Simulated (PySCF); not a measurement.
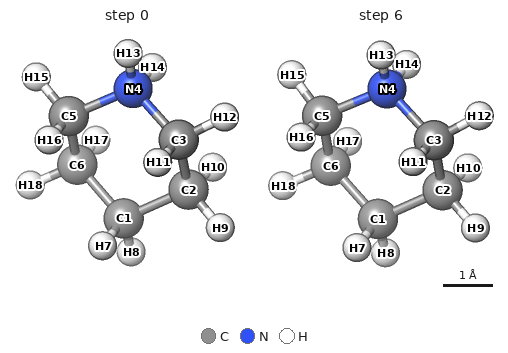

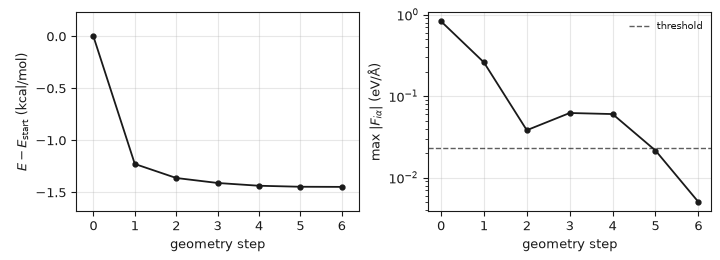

First and last geometry of a relaxation of C5H12N (charge +1), with the history of the run. Style: ball-and-stick. Shown at a tilt.

The start comes from GFN2-xTB.

Theory: PBE0-D3(BJ)/def2-SVP geometry optimisation, gas phase (PySCF). 

Question: What do the curves and the structures tell?

Answer: It converged. The energy falls by 1.45 kcal/mol in 6 geometry steps. The largest force component goes from 0.83 to 0.005 eV/Å. The largest move after the best rigid fit is that of H14, 0.088 Å. Largest moves by element: H 0.088 Å, C 0.033 Å, N 0.021 Å. Some distances before and after: C3–N4 1.489 → 1.503 Å, C1–H7 1.091 → 1.104 Å, C2–C3 1.522 → 1.516 Å. Bond angles that change, for instance: H13–N4–H14 108.3° → 105.8°. The run took roughly 50 core-seconds on a shared host.
